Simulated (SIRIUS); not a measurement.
**Energy of TiSn along an even scaling of the cell**

System: TiSn (Fm-3m, 2 atoms in the cell).
Method: Kohn-Sham DFT of a periodic cell, PBE, dojo-sr-pbe-0.4.1-standard, no spin polarisation (SIRIUS 7.10.0).

The 7 runs differ only in the geometry, by an even scaling of the cell at fixed fractional positions. The structure was built on a prototype by a generator; it need not be a known phase.

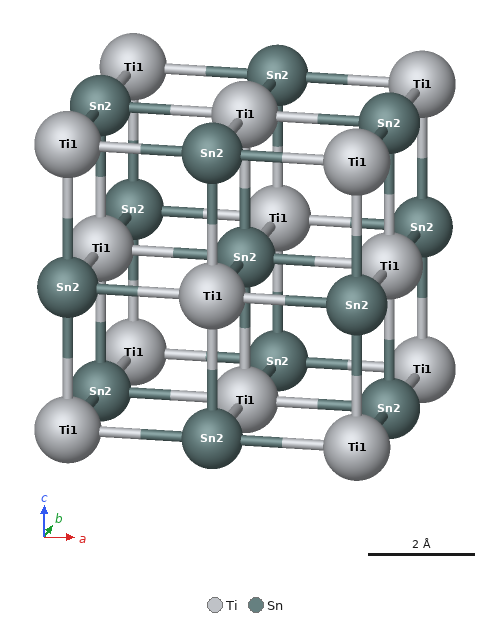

Figure 1. The structure of run 4 (ball-and-stick view of the cell 4 times as large as that of the calculation, set on its symmetry axes, seen slightly off an axis; atoms are numbered from 1 in the order of the input). An atom can appear more than once, as a periodic image.

### Input of run 4
```
{
  "control": {
    "processing_unit": "cpu",
    "verbosity": 2,
    "num_bands_to_print": 21,
    "print_forces": true,
    "print_stress": true
  },
  "parameters": {
    "electronic_structure_method": "pseudopotential",
    "xc_functionals": ["XC_GGA_X_PBE", "XC_GGA_C_PBE"],
    "gk_cutoff": 9.2,
    "pw_cutoff": 18.4,
    "ngridk": [8, 8, 8],
    "shiftk": [0, 0, 0],
    "smearing": "fermi_dirac",
    "smearing_width": 0.0018374661,
    "num_bands": 21,
    "num_mag_dims": 0,
    "num_dft_iter": 100,
    "energy_tol": 1e-08,
    "density_tol": 1e-06
  },
  "iterative_solver": {
    "type": "davidson",
    "min_tolerance": 1e-09,
    "tolerance_scale": [0.1, 0.25]
  },
  "mixer": {
    "type": "anderson",
    "beta": 0.7,
    "max_history": 8
  },
  "settings": {
    "tol_ne": 1e-10,
    "pseudo_grid_cutoff": 6.5
  },
  "unit_cell": {
    "lattice_vectors": [
      [0.0, 0.707106781187, 0.707106781187],
      [0.707106781187, 0.0, 0.707106781187],
      [0.707106781187, 0.707106781187, 0.0]
    ],
    "lattice_vectors_scale": 7.4844035429,
    "atom_coordinate_units": "lattice",
    "atom_types": ["Ti", "Sn"],
    "atom_files": {
      "Sn": "Sn.json",
      "Ti": "Ti.json"
    },
    "atoms": {
      "Ti": [
        [0.0, 0.0, 0.0]
      ],
      "Sn": [
        [0.5, 0.5, 0.5]
      ]
    }
  }
}
```

Command:
```bash
upf_to_json Sn.upf
upf_to_json Ti.upf
OMP_NUM_THREADS=1 sirius.scf --input=sirius.json --output=out.json --task=0
```

Lattice vectors (Å) and fractional positions of run 4:
```
   0.000000    2.800550    2.800550
   2.800550    0.000000    2.800550
   2.800550    2.800550    0.000000
Ti  0.000000  0.000000  0.000000
Sn  0.500000  0.500000  0.500000
```

Run 5 has the same physical settings and fractional positions; its lattice vectors (Å) are:
```
   0.000000    2.819097    2.819097
   2.819097    0.000000    2.819097
   2.819097    2.819097    0.000000
```

### Results, with one run withheld

```tsv
run	volume per atom (Å³)	free energy per atom, from the lowest run given (meV)	pressure (GPa)
1	20.647	23.68	5.99
2	21.086	10.29	3.80
3	21.526	2.59	1.84
4	21.965	0.00	0.07
5	22.404	?	?
6	22.844	8.15	−2.95
7	23.283	18.02	−4.24
```

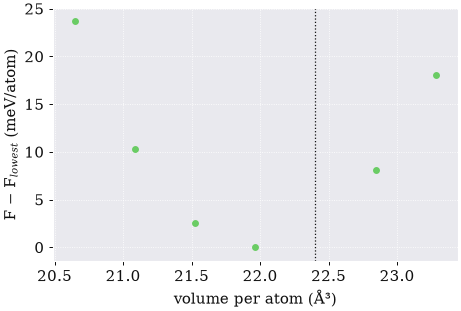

Figure 2. Free energy per atom of the runs given; the dotted line marks run 5.

Estimate the energy of run 5 from the others.

A cubic polynomial in V^(−2/3) (the Birch–Murnaghan form), fitted to the 6 runs given, misses them by at most 0.01 meV per atom. With x = V^(−2/3) − 0.12791 Å⁻², it reads F = 0.18138 + 774.01 x + 7.9441e+05 x² + 8.8669e+05 x³ (meV per atom). At run 5 it gives 2.00 meV per atom, and the run itself gives 2.01. The slope of the fit gives a pressure −dF/dV of −1.51 GPa there, and the run prints −1.52 GPa. The fit has its minimum at 21.985 Å³ per atom, where V d²F/dV² gives 83.4 GPa: the bulk modulus at this level, since symmetry fixes the shape and the positions.

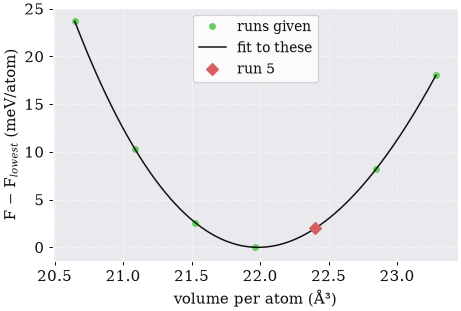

Figure 3. The fit and the withheld run.

### Some lines of the output (run 5)
```
[...]
[find] Efermi                         :       0.43202964
[find] Total energy                   :    -138.16717711 (Ha),    -276.33435423 (Ry)
[find] Free energy (E-TS)             :    -138.16745867 (Ha),    -276.33491733 (Ry)
[find] Efermi                         :       0.43206650
[find] Total energy                   :    -138.16717716 (Ha),    -276.33435433 (Ry)
[find] Free energy (E-TS)             :    -138.16745872 (Ha),    -276.33491743 (Ry)
[find] Efermi                         :       0.43207211
[find] Total energy                   :    -138.16717718 (Ha),    -276.33435435 (Ry)
[find] Free energy (E-TS)             :    -138.16745873 (Ha),    -276.33491746 (Ry)
[find] Efermi                         :       0.43207008
[find] Efermi                         :       0.43207273
[find] Total energy                   :    -138.16717718 (Ha),    -276.33435436 (Ry)
[find] Free energy (E-TS)             :    -138.16745873 (Ha),    -276.33491747 (Ry)
[find] Efermi                         :       0.43207295
```

Run times: 7 timed runs behind this (PBE single point; inputs of 2 atoms) took 55 to 58 s of wall time each (median 56 s), on one thread of Arm Neoverse V1. The hosts were shared, so the times are rough.
